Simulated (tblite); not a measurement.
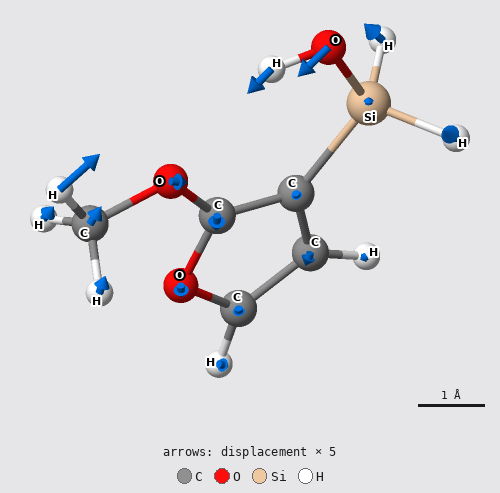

A relaxation of C5H8O3Si. The starting structure is drawn; blue arrows show the displacements, magnified 5 times. The two geometries are superimposed by the best rigid fit.

A ball-and-stick model, seen from a free direction.

All numbers below come from GFN2-xTB geometry optimisation, gas phase (tblite 0.8.0). 

**What happened in the run?**

The largest move after the best rigid fit is that of an H atom, 0.17 Å. Largest moves by element: H 0.17 Å, O 0.13 Å, C 0.07 Å, Si 0.02 Å. Near-neighbour distances that change, for instance: O–Si 1.658 → 1.625 Å, C–Si 1.839 → 1.870 Å, C–C 1.379 → 1.353 Å, H–O 0.980 → 0.955 Å. Among the angles between lasting bonds that change: Si–O–H 113.9° → 119.1°, H–Si–H 107.2° → 112.0°, O–C–C 132.6° → 127.8°. The energy falls by 3.64 kcal/mol in 41 geometry steps.

Run time: the GFN2-xTB geometry optimisation behind this (17 atoms in its input) took 0.53 s (wall time) on one thread of Arm Neoverse N1, with a peak memory of 0.18 GiB. The host was shared with other jobs, which can slow a run.
